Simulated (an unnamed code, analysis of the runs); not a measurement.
# Transmission past a defect: Ta wire along [100], 4 atoms a period, O and O in place of neighbours Ta and Ta, part 4 of 4

What does the defect do to the conductance?

unnamed code; DFT PBE, plane waves, PAW; relaxation of a wire's period (the session's first sound run).

So far, conductance of the lead as this run defines it (G₀): step 3 (the wire at its relaxed period) 3.16.

### Step 5. The open system

This step: DFT PBE, plane waves, PAW; transmission of a junction in a wire (unnamed code).

The cell is now read as a scatterer between two semi-infinite leads, named by two sites one period apart. The scattering states in its self-consistent potential are matched to the leads' states at each energy. One point across is taken, as for a wire in vacuum.

Input file input.yaml:

```yaml
crystal:
  lattice:
    - [10.12, 0.0, 0.0]
    - [0.0, 10.12, 0.0]
    - [0.0, 0.0, 28.4306451688]
  atoms:
    - { symbol: Ta, position: [0.351691604, 0.5, 0.0] }
    - { symbol: Ta, position: [0.648308396, 0.5, 0.0] }
    - { symbol: Ta, position: [0.5, 0.351691604, 0.055555556] }
    - { symbol: Ta, position: [0.5, 0.648308396, 0.055555556] }
    - { symbol: Ta, position: [0.351691604, 0.5, 0.111111111] }
    - { symbol: Ta, position: [0.648308396, 0.5, 0.111111111] }
    - { symbol: Ta, position: [0.5, 0.351691604, 0.166666667] }
    - { symbol: Ta, position: [0.5, 0.648308396, 0.166666667] }
    - { symbol: Ta, position: [0.351691604, 0.5, 0.222222222] }
    - { symbol: Ta, position: [0.648308396, 0.5, 0.222222222] }
    - { symbol: Ta, position: [0.5, 0.351691604, 0.277777778] }
    - { symbol: Ta, position: [0.5, 0.648308396, 0.277777778] }
    - { symbol: Ta, position: [0.391333955, 0.4813236442, 0.3464805052] }
    - { symbol: Ta, position: [0.6655303225, 0.5240007359, 0.3238087134] }
    - { symbol: Ta, position: [0.6309082836, 0.4398474545, 0.410672782] }
    - { symbol: Ta, position: [0.5023117179, 0.6540028047, 0.3933333014] }
    - { symbol: Ta, position: [0.4065576277, 0.428604521, 0.4530854873] }
    - { symbol: O, position: [0.7279044824, 0.5193534248, 0.4628702065] }
    - { symbol: O, position: [0.494095954, 0.2762733287, 0.4823818599] }
    - { symbol: Ta, position: [0.5719977778, 0.5998204824, 0.4923466493] }
    - { symbol: Ta, position: [0.3481404285, 0.499057181, 0.5513328712] }
    - { symbol: Ta, position: [0.5670671732, 0.3757957119, 0.5352632526] }
    - { symbol: Ta, position: [0.4760205964, 0.3347438951, 0.6206236671] }
    - { symbol: Ta, position: [0.5182098142, 0.6118309102, 0.598986863] }
    - { symbol: Ta, position: [0.351691604, 0.5, 0.666666667] }
    - { symbol: Ta, position: [0.648308396, 0.5, 0.666666667] }
    - { symbol: Ta, position: [0.5, 0.351691604, 0.722222222] }
    - { symbol: Ta, position: [0.5, 0.648308396, 0.722222222] }
    - { symbol: Ta, position: [0.351691604, 0.5, 0.777777778] }
    - { symbol: Ta, position: [0.648308396, 0.5, 0.777777778] }
    - { symbol: Ta, position: [0.5, 0.351691604, 0.833333333] }
    - { symbol: Ta, position: [0.5, 0.648308396, 0.833333333] }
    - { symbol: Ta, position: [0.351691604, 0.5, 0.888888889] }
    - { symbol: Ta, position: [0.648308396, 0.5, 0.888888889] }
    - { symbol: Ta, position: [0.5, 0.351691604, 0.944444444] }
    - { symbol: Ta, position: [0.5, 0.648308396, 0.944444444] }
kpoints:
  mp_grid: { grid: [1, 1, 3] }
scf:
  occupations: { method: fermi_dirac, width: 0.05 }
hamiltonian:
  xc: pbe
output:
  transmission:
    e_range: [-1.26, 1.26]
    de: 0.035
    kmesh: [1, 1]
    reduced_basis: true
    leads: [[32, 0]]
  dos: { projected: true, e_range: [-4, 3] }
  write_potential: true
  write_density: true
  volumetric_format: npy
  elf: true
basis:
  ecutwfc: "350 eV"
```

Run with:

```
$ dft run input.yaml --threads 4 --pin off --max-ram 16384MiB --backend cpu --events-out ev --progress --plain --runs-dir out
```

Numbers of over 12 decimals in the logs are rounded to 6 here.

Output:

```text
[...]
Crystal: 36 atoms, lattice volume = 2911.707 Å³
Basis set: ecut = 350 eV, 43371 PW (Γ)
Bands: 273, of which v1, the nominal top of the filled ones, is band 227 counted from 1 (226 counted from 0)
Symmetry: 1 space group operations
[...]
k-points: 2 of 3 (time reversal used)
[...]
SCF iter   1: F=—  HF=-338764.196807 eV  |F-HF|=—  |Δ(HF+E_count)|=         —  Δρ=6.48e-3  dr2=1.01e1  ethr=1.77e-3  ⟨swp⟩=16.5  Hψ=3144  notcnv=0
[...]
SCF iter  11: F=-338763.982557 eV  HF=-338763.982557 eV  |F-HF|=1.93e-8  |Δ(HF+E_count)|=   6.93e-8  Δρ=9.46e-7  dr2=6.72e-8  ethr=2.20e-11  ⟨swp⟩=13.5  Hψ=1562  notcnv=0
SCF 1 converged in 11 iterations: F = -338763.982557 eV  dr2 = 6.72e-8
[...]
transmission: 33 of 198 steps passed
transmission: 66 of 198 steps passed
[...]
transmission: 198 of 198 steps passed
WARN: The output density's exchange-correlation potential varies sharply where the density is thin. Do not read a vacuum level from v_tot or v_xc, or from such a field of the output density. On a cell that repeats whose density bears no net charge and no dipole along the vacuum's axis use v_es (v_loc + v_h of the components); under efield.dipole_correction with no amplitude use v_es + v_field, which holds any externa [...]
SCF converged after 11 iterations
Free energy (F): -338763.982557 eV
[...]
Internal energy: -338763.680096 eV  (E = F + TS)
E sigma→0 (E₀):  -338763.831326 eV
Entropy (-TS):   -0.302461 eV (-8.402 meV/atom)
Fermi energy:    1.457077 eV
[...]
--- Band table (eV) ---
  k-point 0: bands = [... 223 lower, 1.2899, 1.2918, 1.4243, 1.4371, 1.4739, 1.5217, 1.6588, 1.6707, ... 42 higher]
  k-point 1: bands = [... 223 lower, 1.2947, 1.3145, 1.3853, 1.4213, 1.4555, 1.5548, 1.6366, 1.6567, ... 42 higher]
--- Transmission ---
  basis      : 749 plane waves across, 33 finite elements along
  points     : 1, standing for a mesh of 1 x 1
[...]
crystal 0  : Ta4, at the sites [32, 0], period 3.1590 Å, over 18.95 Å; its Hamiltonian steps by up to 20.4 meV
[...]
filled         : 37.6 meV under the level at which it is neutral
    channels       : 3.000000e0 a spin
[...]
junction   : crystal 0 to crystal 0, -0.09 to 25.18 Å
    transmission   : 9.357764e-1 a spin
    error estimate : 4.482542e-4 a spin from the reduction of the transverse basis, at the most 3.434170e-2 at 0.770000 eV
    conductance    : 6.4592e13 S/m² at 300 K (6.5459e13 on every other energy)
    error estimate : 1.3 % from the energy spacing and 0.0 % from band edges of the leads and from resonances (wavevectors taken as independent; lower de), 0.1 % from the reduction of the transverse basis, 30.9 % from the steps of its leads' Hamiltonians or their offsets (lay more layers), 12.8 % from the distance to neutral
    resistance     : 1.1188e-2 Ω µm² beyond half of each lead's own
```

The job ended after 6.1 min (4 threads of Arm Neoverse V1, shared host; peak memory 4.7 GiB).

Numbers from this step:

* energy at zero smearing: -338763.8313 eV
* transmission at the energy nearest the Fermi level, one spin: 0.9358
* step of the lead's Hamiltonian: 20.4 meV
* conductance of the junction: 0.8538 G₀

The transmission, one spin by energy, zero at the Fermi level:

| energy (eV) | transmission, one spin |
| --- | --- |
| -1.190 | 2.06 |
| -1.015 | 0.768 |
| -0.805 | 0.896 |
| -0.595 | 0.893 |
| -0.385 | 1.07 |
| -0.315 | 2.09 |
| -0.210 | 0.822 |
| -0.035 | 1.09 |
| 0.000 | 0.936 |
| 0.210 | 1.42 |
| 0.385 | 1.93 |
| 0.455 | 2.00 |
| 0.595 | 1.54 |
| 0.805 | 0.652 |
| 1.015 | 2.02 |
| 1.190 | 3.21 |
| 1.225 | 3.57 |

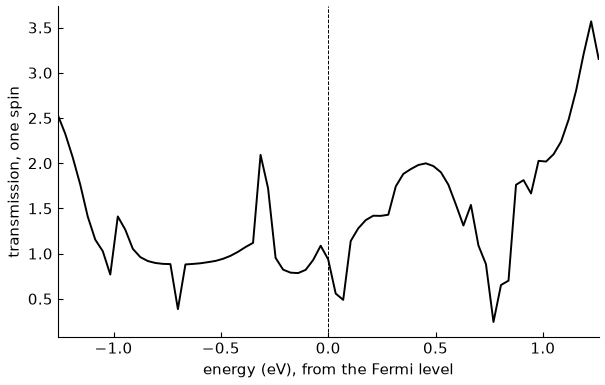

Transmission, one spin against energy.

Table of open channels of the lead, one spin by energy, zero at the Fermi level:

| energy (eV) | open channels of the lead, one spin |
| --- | --- |
| -1.190 | 7 |
| -1.085 | 6 |
| -1.015 | 4 |
| -0.910 | 4 |
| -0.805 | 4 |
| -0.700 | 2 |
| -0.595 | 4 |
| -0.490 | 4 |
| -0.385 | 4 |
| -0.315 | 3 |
| -0.210 | 2 |
| -0.105 | 3 |
| 0.000 | 3 |
| 0.105 | 7 |
| 0.210 | 5 |
| 0.315 | 5 |
| 0.385 | 5 |
| 0.490 | 5 |
| 0.595 | 5 |
| 0.700 | 6 |
| 0.805 | 4 |
| 0.910 | 6 |
| 1.015 | 6 |
| 1.085 | 6 |
| 1.190 | 6 |

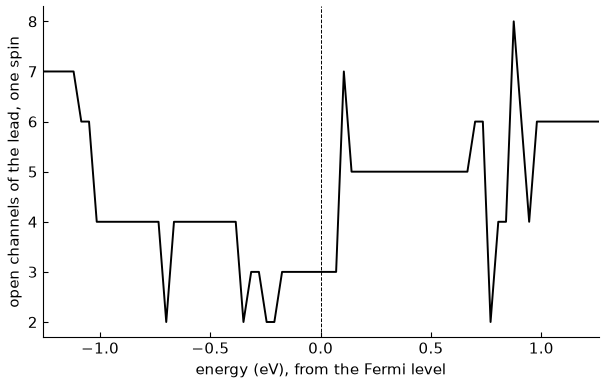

Open channels of the lead, one spin, plotted against energy.

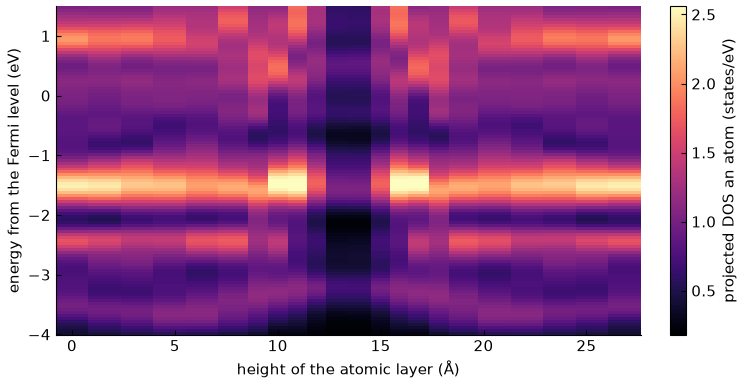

Projected DOS an atom over height of the atomic layer and energy from the Fermi level.  broadened by a Gaussian of 0.15 eV, since few k-points sample the long cell.

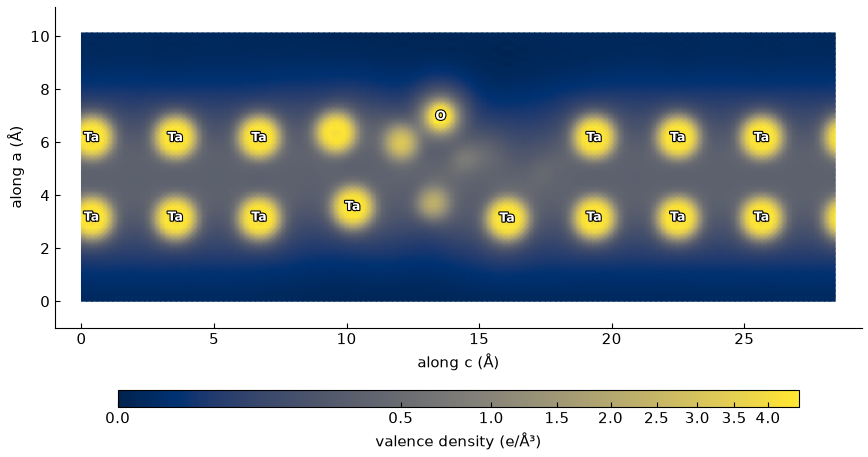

Valence density in the ca plane at fractional y = 0.500, with atoms of Ta and O within 0.2 Å of it. It is the smooth field of the valence electrons, not physical close to the nuclei. The colour scale is stretched toward low values.

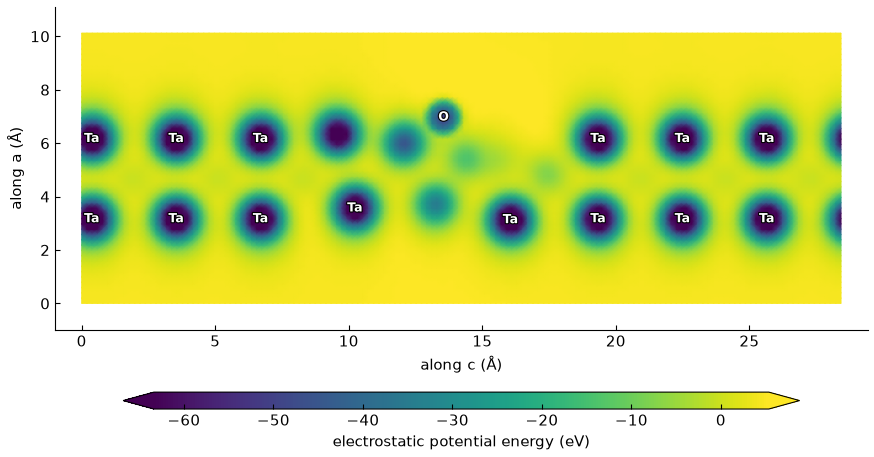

Electrostatic potential energy in the ca plane at fractional y = 0.500, with atoms of Ta and O within 0.2 Å of it. With pseudopotentials it is smooth inside the atoms' cores, unlike the true potential.

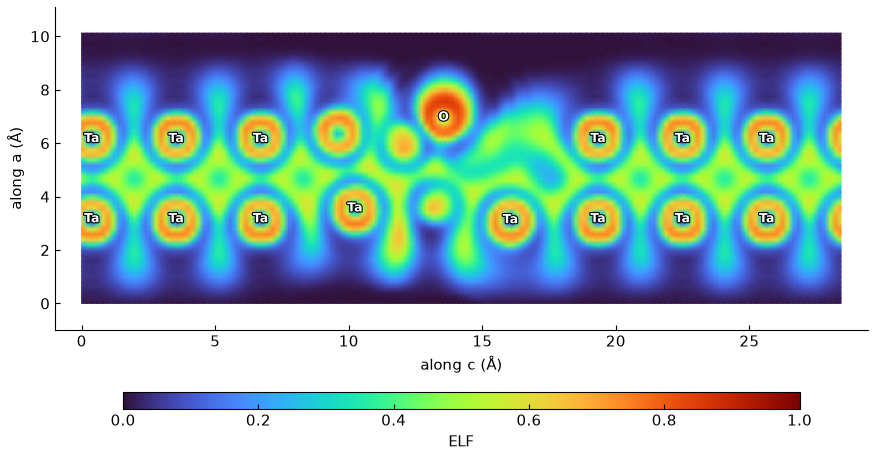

ELF in the ca plane at fractional y = 0.500, with atoms of Ta and O within 0.2 Å of it. It is the smooth field of the valence electrons, not physical close to the nuclei.

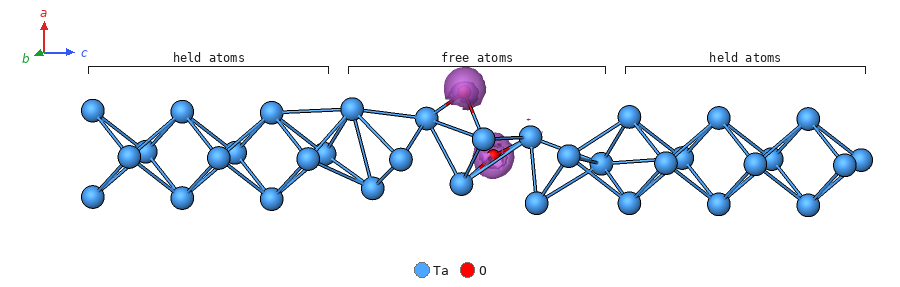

Surface of ELF = 0.78.

By hand: the program gives 6.4592 × 10^13 S/m² over the cell's cross-section of 102.41 Å² = 1.024 × 10^-18 m², so one cell conducts 6.615 × 10^-5 S. Divided by G0 = 2e²/h = 7.748 × 10^-5 S this is 0.854 G0, a resistance of 15.1 kΩ.

The conductance is 0.854 G₀, with 3 channels a spin open in the lead. The lead's Hamiltonian steps by 20.4 meV, which the program lets pass, though it counts in the error estimate. The largest term of the program's error estimate is 31 %.

### Step 6. Conductance and thermopower from T(E)

This step: Landauer integrals over the computed T(E), interpolated linearly between its energies (analysis of the runs above).

Conductance and thermopower are moments of T(E) over the thermal window; sliding the window along E stands for a gate that leaves T(E) rigid.

This step gave:

```yaml
conductance_at_300_k_interpolated_from_t_e: 0.8506 G₀
thermopower_at_300_k: 17.76 μV/K
lorenz_number_over_l0: 1.007
```

T(E) held rigid; rough near sharp steps of T(E). The conductance at 300 K by shift of the leads' level:

| shift of the leads' level (eV) | conductance at 300 K (G₀) |
| --- | --- |
| -0.8 | 0.892 |
| -0.6 | 0.880 |
| -0.4 | 1.11 |
| -0.2 | 0.914 |
| 0.0 | 0.851 |
| 0.2 | 1.38 |
| 0.4 | 1.93 |
| 0.6 | 1.55 |
| 0.8 | 0.725 |

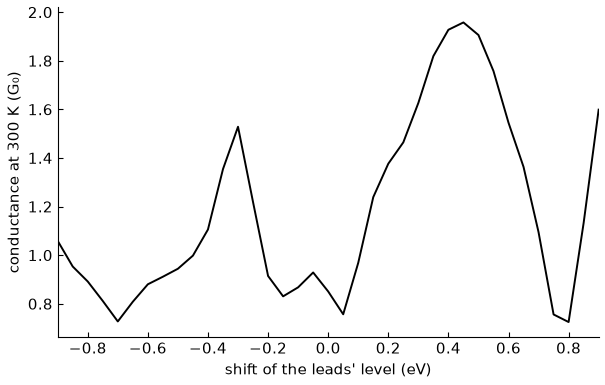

Conductance at 300 K against shift of the leads' level.

T(E) held rigid; rough near sharp steps of T(E). The thermopower at 300 K by shift of the leads' level:

| shift of the leads' level (eV) | thermopower at 300 K (μV/K) |
| --- | --- |
| -0.900 | 15.5 |
| -0.800 | 10.7 |
| -0.700 | 0.371 |
| -0.600 | -7.72 |
| -0.500 | -6.92 |
| -0.350 | -26.1 |
| -0.250 | 39.8 |
| -0.150 | 4.20 |
| -0.050 | -0.277 |
| 0.050 | -10.4 |
| 0.150 | -23.3 |
| 0.250 | -12.0 |
| 0.350 | -12.0 |
| 0.500 | 7.55 |
| 0.600 | 19.1 |
| 0.700 | 41.5 |
| 0.800 | -38.8 |
| 0.900 | -29.8 |

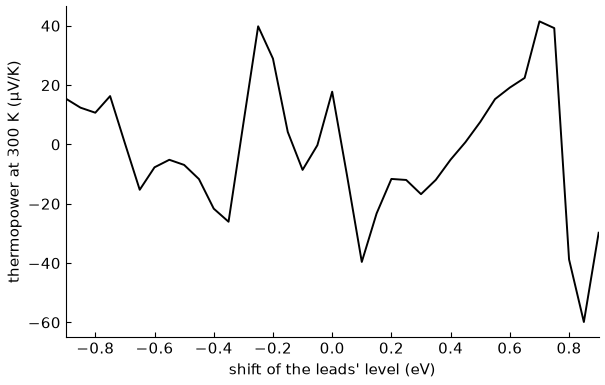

Thermopower at 300 K against shift of the leads' level.

The two levels move by half the bias each and T(E) is held rigid. The current from the zero-bias T(E) by bias:

| bias (V) | current from the zero-bias T(E) (μA) |
| --- | --- |
| 0.000 | 0 |
| 0.100 | 6.55 |
| 0.200 | 13.3 |
| 0.300 | 20.9 |
| 0.400 | 29.3 |
| 0.500 | 38.9 |
| 0.600 | 50.2 |
| 0.700 | 62.6 |
| 0.800 | 74.6 |
| 0.900 | 86.2 |
| 1.000 | 97.5 |
| 1.100 | 108 |
| 1.200 | 118 |
| 1.300 | 127 |
| 1.400 | 135 |
| 1.500 | 141 |
| 1.600 | 147 |
| 1.700 | 154 |
| 1.800 | 164 |
| 1.900 | 175 |

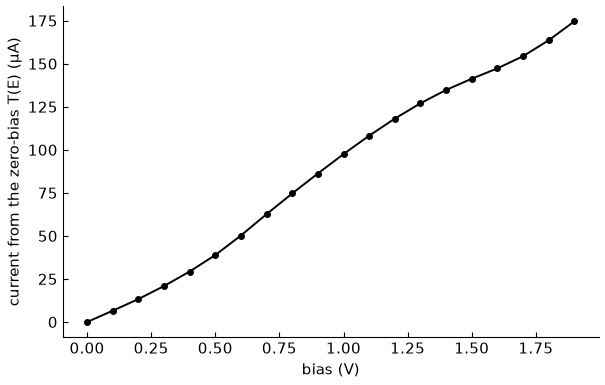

Current from the zero-bias T(E), plotted against bias.

By hand, Mott's formula: S = −(π²k²T/3e) d ln T/dE, and π²k²T/3e = 7.33 μV/K × eV at 300 K. The computed T is 0.929 at -0.070 eV and 0.488 at +0.070 eV, so d ln T/dE ≈ -4.60 per eV and S ≈ 33.7 μV/K, against 17.8 from the integrals. The two differ since ln T is not straight over the thermal window.

The thermopower is 17.8 μV/K. The Lorenz ratio is 1.01, where the Wiedemann-Franz law gives 1. Moving the level by up to 0.1 eV either way gives -40 to 18 μV/K.

### Step 7. What came out

```json
{
 "conductance of the perfect wire": "3.16 G₀",
 "conductance, O and O in place of neighbours Ta and Ta": "0.854 G₀",
 "thermopower, O and O in place of neighbours Ta and Ta": "17.8 μV/K"
}
```

In words: Summed over the computed window, 31 % of the lead's open channels pass the defect; the conductance at 300 K is 0.854 G₀. With O and O in place of neighbours Ta and Ta, 28 % of the conductance of that run's own lead (3.08 G₀) is left. Transport is coherent and elastic here: the atoms are frozen, so scattering by vibrations plays no part. With O and O in place of neighbours Ta and Ta several atoms of the wire itself moved far in the relaxation, so the changed stretch between the held leads may scatter as well as the defect. The free region is short: held atoms still bear up to 1.0 eV/Å after a relaxation. Spin-orbit coupling is left out, which matters for the bands of heavy atoms. One term of the program's error estimate for a conductance, of a junction or of the perfect wire, reaches 31 % in this session. A junction with open d shells ran without spin, after the few moments seeded in its relaxation died away; moments on all d atoms were not tried. A cutoff under the files' recommended one was taken to save time; its effect on T(E) was not tested here.

[Logs are printed without paths, hosts, clocks, repeated set-up lines and the standing remarks that a program may print on its own settings, such as how far it seeks lower states.]

[Hosts, paths, dates, database ids (printed as entryN), source tags and the programs' standing remarks are cut or masked in the printed files.]
